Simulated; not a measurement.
CH$_{8}$GeO

```yaml
atoms:
  - { symbol: Ge, position_ang: [-0.5059, 0.7810, -1.0711] }
  - { symbol: H, position_ang: [1.4157, 0.7196, -1.1388] }
  - { symbol: H, position_ang: [-0.5297, 0.6968, -2.6032] }
  - { symbol: H, position_ang: [-0.3686, 2.1978, -0.4907] }
  - { symbol: H, position_ang: [-1.8836, 0.2461, -0.5749] }
  - { symbol: H, position_ang: [1.2143, -0.1150, -0.4634] }
  - { symbol: O, position_ang: [0.3330, -0.7344, -0.0629] }
  - { symbol: C, position_ang: [0.1260, -0.9085, 1.3295] }
  - { symbol: H, position_ang: [0.5750, -1.8524, 1.6431] }
  - { symbol: H, position_ang: [0.5705, -0.0875, 1.9018] }
  - { symbol: H, position_ang: [-0.9466, -0.9437, 1.5307] }
```

A transition-state structure; geometry: PBE0-D4/def2-TZVP.

Method: RKS PBE0-D4/def2-TZVPP.

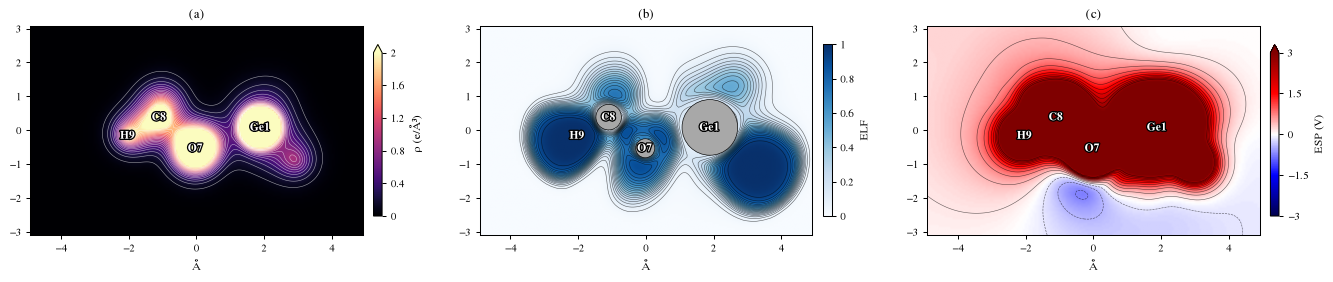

Figure 1. (a) total electron density; (b) ELF; (c) electrostatic potential on the plane of atoms Ge1, O7 and C8. Grey discs cover the atomic cores in the ELF map.

### What do the fields say about this system?

The section cuts through Ge, O, C and H sites.
C–O (1.42 Å): ρ is about 2 e/Å³ halfway, with its minimum of 1.7 e/Å³ about 0.5 Å from C; the ELF peaks at about 0.90 between the atoms (a polar covalent bond).
Ge–O (2.00 Å): ρ is about 0.6 e/Å³ halfway; the ELF peaks at about 0.85 in the valence shell of O, 0.6 Å from its nucleus, and is about 0.35 at the midpoint.
C–H (1.09 Å): ρ is about 2.1 e/Å³ halfway; the ELF climbs to about 1 towards the hydrogen, as it does in any bond to H (an ordinary covalent bond to hydrogen).
The ELF also peaks beside O7, away from the bonds: lone-pair regions.
In this plane, outside the dense part of the molecule, the potential is most negative (−0.8 V) near O7.

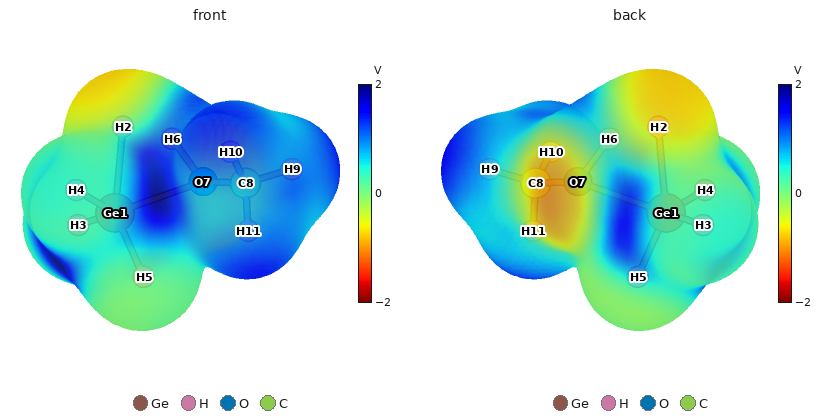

Figure 2. The electrostatic potential painted on the density surface at 0.004 e/bohr³, seen from the front and from behind; red is negative and blue positive.

### Which sites attract a positive test charge, and which a negative one?

A positive charge is drawn to the negative regions and a negative charge to the positive ones. The most negative region (about −1.0 V) lies over O7, the most positive (about +1.9 V) over Ge1. O7 is a likely acceptor of a hydrogen bond.

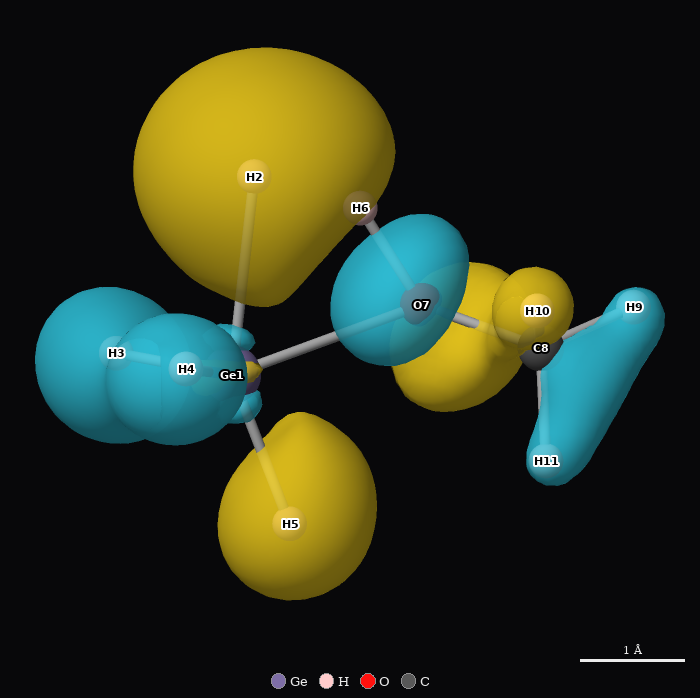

Figure 3. The HOMO at ±0.1 Å⁻³ᐟ² (yellow and cyan are the two phases), seen across its widest extent.

### What is the character of this orbital?

Its weight (Hirshfeld) is mainly on H2 (about 30 %), O7 (about 20 %), Ge1 (about 15 %), H6 (about 10 %) and H5 (about 5 %). Its energy is −7.00 eV.

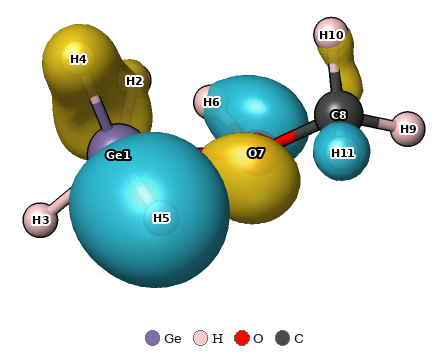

Figure 4. The HOMO−1 at ±0.15 Å⁻³ᐟ² (yellow and cyan are the two phases), seen at an oblique angle.

### Describe this orbital and give its energy.

It lies mainly on Ge1 (about 30 %), H5 (about 30 %) and O7 (about 20 %). Its energy is −9.00 eV.

Run time: the PBE0-D4/def2-TZVPP run behind this (11 atoms in its input) took 1.7 s of wall time on 4 threads of Arm Neoverse V2. Command: `dft run in.yaml --threads 4 --pin off --events-out ev --progress --plain --max-ram 9574MiB`. The host was shared, and the program was a development build.
